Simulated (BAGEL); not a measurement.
# doublet C3H5Cl+ at 6 levels

Wanted: a comparison of 6 runs (UHF/STO-3G, UHF/3-21G, ROHF/6-31G*, UHF/6-31G*, ROHF/cc-pVDZ, UHF/cc-pVDZ) of doublet C3H5Cl+. 

The calculation is run with BAGEL 1.2.2.

## Step 1: The system as given

The species is C3H5Cl+ (9 atoms), meant as a doublet with charge +1. As SMILES of the parent species, `C/C=C\Cl`. The coordinates come from a GFN2-xTB relaxation. That shape belongs to the parent species and isn't relaxed for this state.

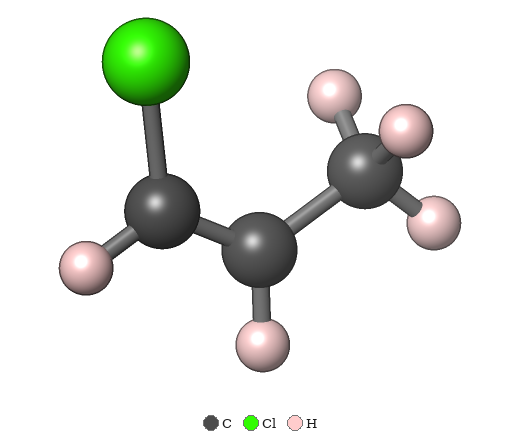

The structure, seen from a chosen angle (carbon dark grey, chlorine green, hydrogen pink).

## Step 2: A single-point energy at UHF/STO-3G (density fitting with qzvpp-jkfit) (run 1)

The input, input.json:

```json
{ "bagel": [

{
  "title": "molecule",
  "basis": "sto-3g",
  "df_basis": "qzvpp-jkfit",
  "angstrom": "true",
  "geometry": [
    { "atom": "C", "xyz": [   -0.033910,    0.957710,   -0.614560 ] },
    { "atom": "C", "xyz": [    0.580520,   -0.195560,    0.107930 ] },
    { "atom": "C", "xyz": [   -0.106820,   -1.136210,    0.733580 ] },
    { "atom": "Cl", "xyz": [   -1.830200,   -1.137480,    0.788740 ] },
    { "atom": "H", "xyz": [   -0.689930,    0.600050,   -1.407260 ] },
    { "atom": "H", "xyz": [   -0.644450,    1.547920,    0.068060 ] },
    { "atom": "H", "xyz": [    0.727880,    1.597630,   -1.048940 ] },
    { "atom": "H", "xyz": [    1.658250,   -0.265500,    0.119680 ] },
    { "atom": "H", "xyz": [    0.338660,   -1.968580,    1.252780 ] }
  ]
},
{ "title": "uhf", "charge": 1, "nopen": 1 },
{ "title": "print", "file": "orbitals.molden", "orbitals": "true" }

]}
```

Command:

```bash
$ BAGEL_NUM_THREADS=1 BAGEL input.json > input.out
```

Standard output:

```text
* using 1 threads per process

  ===============================================================
  ===============================================================

  *** Geometry ***

  { "atom" : "C", "xyz" : [     -0.064081,      1.809810,     -1.161350 ] },
  { "atom" : "C", "xyz" : [      1.097024,     -0.369555,      0.203958 ] },
  { "atom" : "C", "xyz" : [     -0.201861,     -2.147126,      1.386265 ] },
  { "atom" : "Cl", "xyz" : [     -3.458577,     -2.149526,      1.490503 ] },
  { "atom" : "H", "xyz" : [     -1.303779,      1.133930,     -2.659336 ] },
  { "atom" : "H", "xyz" : [     -1.217834,      2.925145,      0.128615 ] },
  { "atom" : "H", "xyz" : [      1.375494,      3.019083,     -1.982209 ] },
  { "atom" : "H", "xyz" : [      3.133638,     -0.501722,      0.226162 ] },
  { "atom" : "H", "xyz" : [      0.639975,     -3.720077,      2.367411 ] },

  Number of auxiliary basis functions:      443

  Since a DF basis is specified, we compute 2- and 3-index integrals:
    o Being stored without compression. Storage requirement is 0.003 GB

  Number of basis functions:       29
  Number of electrons      :       40

    * METHOD: MOLECULE                             0.11

  *** Open-shell HF ***

  === Nuclear Repulsion ===
   147.8611517779

      * DIIS with orbital gradients will be used.

  === UHF iteration (sto-3g) ===
      0       -569.24952281          0.03830277           0.03
      1       -569.36198824          0.01542851           0.02
      2       -569.37823378          0.00632506           0.02
      3       -569.38119543          0.00111744           0.02
      4       -569.38150309          0.00044944           0.02
      5       -569.38158468          0.00026256           0.02
      6       -569.38164043          0.00012943           0.02
      7       -569.38165667          0.00006696           0.02
      8       -569.38166214          0.00001134           0.02
      9       -569.38166232          0.00000552           0.02
     10       -569.38166238          0.00000333           0.02
     11       -569.38166240          0.00000189           0.02
     12       -569.38166240          0.00000056           0.02
     13       -569.38166240          0.00000016           0.02
     14       -569.38166240          0.00000006           0.02
     15       -569.38166240          0.00000004           0.02
     16       -569.38166240          0.00000002           0.02
     17       -569.38166240          0.00000001           0.02
    * SCF iteration converged.

    * S^2 (UHF) is 0.7543

    * Permanent dipole moment:
           (   -1.714620,    -0.106629,     0.122476) a.u.

    * METHOD: UHF                                  0.40

    * METHOD: PRINT                                0.00

  ===============================================================
```

Wall time 0.8 s (1 thread of Intel Xeon 6975P-C (Granite Rapids), shared host); peak memory 0.078 GiB.

## Step 3: A single-point energy at UHF/3-21G (density fitting with qzvpp-jkfit) (run 2)

The input, input.json:

```json
{ "bagel": [

{
  "title": "molecule",
  "basis": "3-21g",
  "df_basis": "qzvpp-jkfit",
  "angstrom": true,
  "geometry": [
    { "atom": "C", "xyz": [      -0.033910,       0.957710,      -0.614560 ] },
    { "atom": "C", "xyz": [       0.580520,      -0.195560,       0.107930 ] },
    { "atom": "C", "xyz": [      -0.106820,      -1.136210,       0.733580 ] },
    { "atom": "Cl", "xyz": [      -1.830200,      -1.137480,       0.788740 ] },
    { "atom": "H", "xyz": [      -0.689930,       0.600050,      -1.407260 ] },
    { "atom": "H", "xyz": [      -0.644450,       1.547920,       0.068060 ] },
    { "atom": "H", "xyz": [       0.727880,       1.597630,      -1.048940 ] },
    { "atom": "H", "xyz": [       1.658250,      -0.265500,       0.119680 ] },
    { "atom": "H", "xyz": [       0.338660,      -1.968580,       1.252780 ] }
  ]
},

{ "title": "uhf", "charge": 1, "nopen": 1 },

{ "title": "print", "file": "orbitals.molden", "orbitals": true }

]}
```

Command:

```bash
$ BAGEL_NUM_THREADS=1 BAGEL input.json > input.out
```

Standard output:

```text
* using 1 threads per process

  ===============================================================
  ===============================================================

  *** Geometry ***

  { "atom" : "C", "xyz" : [     -0.064081,      1.809810,     -1.161350 ] },
  { "atom" : "C", "xyz" : [      1.097024,     -0.369555,      0.203958 ] },
  { "atom" : "C", "xyz" : [     -0.201861,     -2.147126,      1.386265 ] },
  { "atom" : "Cl", "xyz" : [     -3.458577,     -2.149526,      1.490503 ] },
  { "atom" : "H", "xyz" : [     -1.303779,      1.133930,     -2.659336 ] },
  { "atom" : "H", "xyz" : [     -1.217834,      2.925145,      0.128615 ] },
  { "atom" : "H", "xyz" : [      1.375494,      3.019083,     -1.982209 ] },
  { "atom" : "H", "xyz" : [      3.133638,     -0.501722,      0.226162 ] },
  { "atom" : "H", "xyz" : [      0.639975,     -3.720077,      2.367411 ] },

  Number of auxiliary basis functions:      443

  Since a DF basis is specified, we compute 2- and 3-index integrals:
    o Being stored without compression. Storage requirement is 0.009 GB

  Number of basis functions:       50
  Number of electrons      :       40

    * METHOD: MOLECULE                             0.10

  *** Open-shell HF ***

  === Nuclear Repulsion ===
   147.8611517779

      * DIIS with orbital gradients will be used.

  === UHF iteration (3-21g) ===
      0       -572.72457819          0.03220048           0.04
      1       -572.79327625          0.01472486           0.04
      2       -572.80438747          0.00811122           0.04
      3       -572.80880405          0.00151695           0.04
      4       -572.80940966          0.00061838           0.04
      5       -572.80956837          0.00031535           0.04
      6       -572.80964246          0.00017392           0.04
      7       -572.80967208          0.00010938           0.04
      8       -572.80969072          0.00003218           0.04
      9       -572.80969166          0.00001418           0.04
     10       -572.80969184          0.00000672           0.03
     11       -572.80969191          0.00000392           0.04
     12       -572.80969193          0.00000238           0.04
     13       -572.80969194          0.00000126           0.03
     14       -572.80969194          0.00000067           0.03
     15       -572.80969194          0.00000039           0.04
     16       -572.80969194          0.00000017           0.03
     17       -572.80969194          0.00000006           0.03
     18       -572.80969194          0.00000003           0.03
     19       -572.80969194          0.00000002           0.04
     20       -572.80969194          0.00000001           0.04
    * SCF iteration converged.

    * S^2 (UHF) is 0.7549

    * Permanent dipole moment:
           (   -1.599838,    -0.187383,     0.171008) a.u.

    * METHOD: UHF                                  0.81

    * METHOD: PRINT                                0.00

  ===============================================================
```

It took 1.2 s on 1 thread of Intel Xeon 6975P-C (Granite Rapids), shared host; peak memory 0.078 GiB.

## Step 4: A single-point energy at ROHF/6-31G(d) (density fitting with qzvpp-jkfit, spherical functions) (run 3)

The input, input.json:

```json
{ "bagel" : [

{
  "title" : "molecule",
  "basis" : "6-31gs.json",
  "df_basis" : "qzvpp-jkfit",
  "angstrom" : "true",
  "geometry" : [
    { "atom" : "C", "xyz" : [      -0.033910,       0.957710,      -0.614560 ] },
    { "atom" : "C", "xyz" : [       0.580520,      -0.195560,       0.107930 ] },
    { "atom" : "C", "xyz" : [      -0.106820,      -1.136210,       0.733580 ] },
    { "atom" : "Cl", "xyz" : [      -1.830200,      -1.137480,       0.788740 ] },
    { "atom" : "H", "xyz" : [      -0.689930,       0.600050,      -1.407260 ] },
    { "atom" : "H", "xyz" : [      -0.644450,       1.547920,       0.068060 ] },
    { "atom" : "H", "xyz" : [       0.727880,       1.597630,      -1.048940 ] },
    { "atom" : "H", "xyz" : [       1.658250,      -0.265500,       0.119680 ] },
    { "atom" : "H", "xyz" : [       0.338660,      -1.968580,       1.252780 ] }
  ]
},

{ "title" : "rohf", "charge" : 1, "nopen" : 1 },

{ "title" : "print", "file" : "orbitals.molden", "orbitals" : "true" }

]}
```

The basis set 6-31G* is read from a file made from the Basis Set Exchange's data (not shown).

Command:

```bash
$ BAGEL_NUM_THREADS=1 BAGEL input.json > input.out
```

Standard output:

```text
* using 1 threads per process

  ===============================================================
  ===============================================================

  *** Geometry ***

  { "atom" : "C", "xyz" : [     -0.064081,      1.809810,     -1.161350 ] },
  { "atom" : "C", "xyz" : [      1.097024,     -0.369555,      0.203958 ] },
  { "atom" : "C", "xyz" : [     -0.201861,     -2.147126,      1.386265 ] },
  { "atom" : "Cl", "xyz" : [     -3.458577,     -2.149526,      1.490503 ] },
  { "atom" : "H", "xyz" : [     -1.303779,      1.133930,     -2.659336 ] },
  { "atom" : "H", "xyz" : [     -1.217834,      2.925145,      0.128615 ] },
  { "atom" : "H", "xyz" : [      1.375494,      3.019083,     -1.982209 ] },
  { "atom" : "H", "xyz" : [      3.133638,     -0.501722,      0.226162 ] },
  { "atom" : "H", "xyz" : [      0.639975,     -3.720077,      2.367411 ] },

  Number of auxiliary basis functions:      443

  Since a DF basis is specified, we compute 2- and 3-index integrals:
    o Being stored without compression. Storage requirement is 0.017 GB

  Number of basis functions:       70
  Number of electrons      :       40

    * METHOD: MOLECULE                             0.15

  *** Open-shell HF ***

  === Nuclear Repulsion ===
   147.8611517779

      * DIIS with orbital gradients will be used.

  === ROHF iteration (6-31gs.json) ===
      0       -575.56368064          0.02689699           0.05
      1       -575.63874131          0.01098549           0.05
      2       -575.65001248          0.00617517           0.05
      3       -575.65428628          0.00146436           0.06
      4       -575.65511415          0.00060475           0.06
      5       -575.65534972          0.00030597           0.06
      6       -575.65543671          0.00011389           0.06
      7       -575.65547132          0.00005473           0.05
      8       -575.65547768          0.00001201           0.06
      9       -575.65548299          0.00000468           0.06
     10       -575.65548342          0.00000166           0.06
     11       -575.65548366          0.00000089           0.06
     12       -575.65548360          0.00000049           0.06
     13       -575.65548361          0.00000020           0.06
     14       -575.65548362          0.00000008           0.06
     15       -575.65548363          0.00000003           0.06
     16       -575.65548363          0.00000001           0.06
     17       -575.65548363          0.00000000           0.06
    * SCF iteration converged.

    * S^2 (ROHF) is 0.7500

    * Permanent dipole moment:
           (   -1.529846,    -0.130410,     0.132127) a.u.

    * METHOD: ROHF                                 1.11

    * METHOD: PRINT                                0.01

  ===============================================================
```

Wall time 1.6 s (1 thread of Intel Xeon 6975P-C (Granite Rapids), shared host); peak memory 0.089 GiB.

Runs 4 to 5 aren't shown in full; the table further down has their settings and results.

## Step 5: The energy at UHF/cc-pVDZ (density fitting with qzvpp-jkfit) (run 6)

The input, calc.json:

```json
{ "bagel" : [

{
  "title" : "molecule",
  "basis" : "cc-pvdz.json",
  "df_basis" : "qzvpp-jkfit",
  "angstrom" : true,
  "geometry" : [
    { "atom" : "C", "xyz" : [      -0.033910,       0.957710,      -0.614560 ] },
    { "atom" : "C", "xyz" : [       0.580520,      -0.195560,       0.107930 ] },
    { "atom" : "C", "xyz" : [      -0.106820,      -1.136210,       0.733580 ] },
    { "atom" : "Cl", "xyz" : [      -1.830200,      -1.137480,       0.788740 ] },
    { "atom" : "H", "xyz" : [      -0.689930,       0.600050,      -1.407260 ] },
    { "atom" : "H", "xyz" : [      -0.644450,       1.547920,       0.068060 ] },
    { "atom" : "H", "xyz" : [       0.727880,       1.597630,      -1.048940 ] },
    { "atom" : "H", "xyz" : [       1.658250,      -0.265500,       0.119680 ] },
    { "atom" : "H", "xyz" : [       0.338660,      -1.968580,       1.252780 ] }
  ]
},

{ "title" : "uhf", "charge" : 1, "nopen" : 1 },

{ "title" : "print", "file" : "orbitals.molden", "orbitals" : true }

]}
```

The basis set cc-pVDZ is read from a file made from the Basis Set Exchange's data (not shown).

Command:

```bash
$ BAGEL_NUM_THREADS=1 BAGEL calc.json > calc.out
```

Standard output:

```text
* using 1 threads per process

  ===============================================================
  ===============================================================

  *** Geometry ***

  { "atom" : "C", "xyz" : [     -0.064081,      1.809810,     -1.161350 ] },
  { "atom" : "C", "xyz" : [      1.097024,     -0.369555,      0.203958 ] },
  { "atom" : "C", "xyz" : [     -0.201861,     -2.147126,      1.386265 ] },
  { "atom" : "Cl", "xyz" : [     -3.458577,     -2.149526,      1.490503 ] },
  { "atom" : "H", "xyz" : [     -1.303779,      1.133930,     -2.659336 ] },
  { "atom" : "H", "xyz" : [     -1.217834,      2.925145,      0.128615 ] },
  { "atom" : "H", "xyz" : [      1.375494,      3.019083,     -1.982209 ] },
  { "atom" : "H", "xyz" : [      3.133638,     -0.501722,      0.226162 ] },
  { "atom" : "H", "xyz" : [      0.639975,     -3.720077,      2.367411 ] },

  Number of auxiliary basis functions:      443

  Since a DF basis is specified, we compute 2- and 3-index integrals:
    o Being stored without compression. Storage requirement is 0.026 GB

  Number of basis functions:       85
  Number of electrons      :       40

    * METHOD: MOLECULE                             0.14

  *** Open-shell HF ***

  === Nuclear Repulsion ===
   147.8611517779

      * DIIS with orbital gradients will be used.

  === UHF iteration (cc-pvdz.json) ===
      0       -575.57789299          0.02284216           0.08
      1       -575.67231355          0.00990115           0.08
      2       -575.68591314          0.00522534           0.08
      3       -575.69013475          0.00137515           0.08
      4       -575.69101208          0.00053521           0.08
      5       -575.69117988          0.00029901           0.08
      6       -575.69132218          0.00012103           0.08
      7       -575.69135319          0.00007727           0.08
      8       -575.69137398          0.00002416           0.08
      9       -575.69137520          0.00000825           0.08
     10       -575.69137537          0.00000467           0.08
     11       -575.69137542          0.00000261           0.07
     12       -575.69137544          0.00000166           0.08
     13       -575.69137544          0.00000076           0.08
     14       -575.69137544          0.00000038           0.08
     15       -575.69137544          0.00000029           0.07
     16       -575.69137544          0.00000014           0.07
     17       -575.69137544          0.00000005           0.08
     18       -575.69137544          0.00000002           0.08
     19       -575.69137544          0.00000001           0.08
    * SCF iteration converged.

    * S^2 (UHF) is 0.7570

    * Permanent dipole moment:
           (   -1.487524,    -0.149814,     0.143244) a.u.

    * METHOD: UHF                                  1.68

    * METHOD: PRINT                                0.01

  ===============================================================
```

Wall time 2.1 s (1 thread of Intel Xeon 6975P-C (Granite Rapids), shared host); peak memory 0.11 GiB.

## Step 6: Overview of the runs

| run | level | energy (Eh) | ⟨S²⟩ | wall time |
| --- | --- | --- | --- | --- |
| 1 | UHF/STO-3G (density fitting with qzvpp-jkfit) | -569.381662 | 0.754 | 0.8 s |
| 2 | UHF/3-21G (density fitting with qzvpp-jkfit) | -572.809692 | 0.755 | 1.2 s |
| 3 | ROHF/6-31G* (density fitting with qzvpp-jkfit, spherical functions) | -575.655484 | 0.750 | 1.6 s |
| 4 | UHF/6-31G* (density fitting with qzvpp-jkfit, spherical functions) | -575.658156 | 0.756 | 2.1 s |
| 5 | ROHF/cc-pVDZ (density fitting with qzvpp-jkfit) | -575.688506 | 0.750 | 2.1 s |
| 6 | UHF/cc-pVDZ (density fitting with qzvpp-jkfit) | -575.691375 | 0.757 | 2.1 s |

## Step 7: What came out

| quantity | value |
| --- | --- |
| run 6: total energy | -575.69138 Eh |
| run 6: ⟨S²⟩ | 0.757 |

**Reading.** In run 1 the basis is minimal, so the values are rough. All runs together took 10 s, the longest 2.1 s.
